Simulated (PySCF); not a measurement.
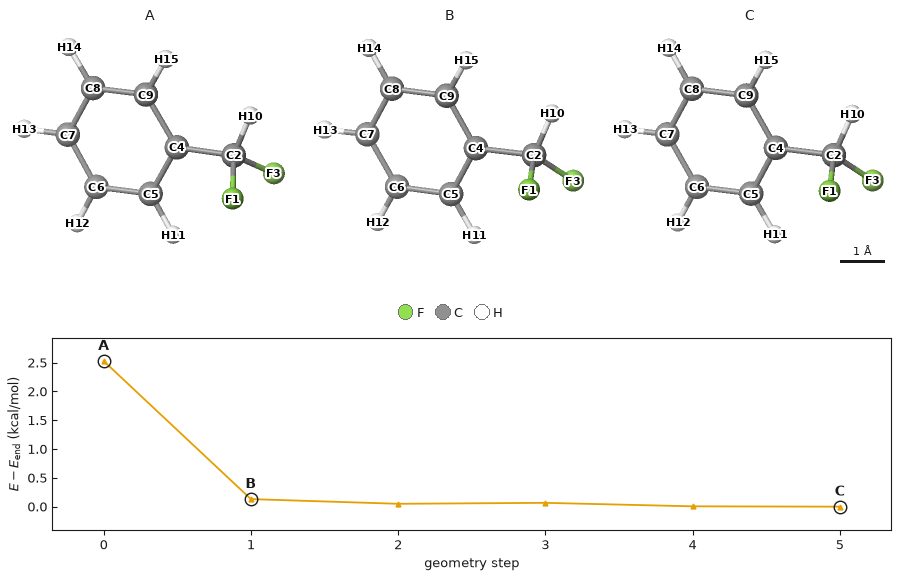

Frames of a relaxation of C7H6F2, marked on the history of the run. Style: ball-and-stick. Shown at a tilt.

The start comes from GFN2-xTB. Its atoms were then displaced at random by about 0.01 Å.

The calculation used PBE0-D3(BJ)/def2-TZVP geometry optimisation, gas phase (PySCF 2.14.0, density-fitted response routines). 

Describe the path.

Answer. After 5 geometry steps the energy has fallen by 2.53 kcal/mol. The largest move after the best rigid fit is that of F1, 0.22 Å. Largest moves by element: F 0.22 Å, H 0.16 Å, C 0.04 Å. Near-neighbour distances that change, for instance: C7–H13 1.118 → 1.084 Å, C2–C4 1.465 → 1.494 Å, C4–C5 1.416 → 1.390 Å, F1–C2 1.386 → 1.362 Å. Among the angles between lasting bonds that change: C2–C4–C9 122.0° → 119.8°, C5–C4–C9 117.9° → 120.1°. The run took 11 min on 2 threads of Intel(R) Xeon(R) Processor @ 2.50GHz (shared host). From step 0 to 1: F1 moves most (0.26 Å), energy −2.40 kcal/mol. From step 1 to 5: F1 moves most (0.04 Å), energy −0.13 kcal/mol.

| step | E − E(0), kcal/mol |
| --- | --- |
| 0 | 0.00 |
| 1 | -2.40 |
| 2 | -2.48 |
| 3 | -2.46 |
| 4 | -2.52 |
| 5 | -2.53 |
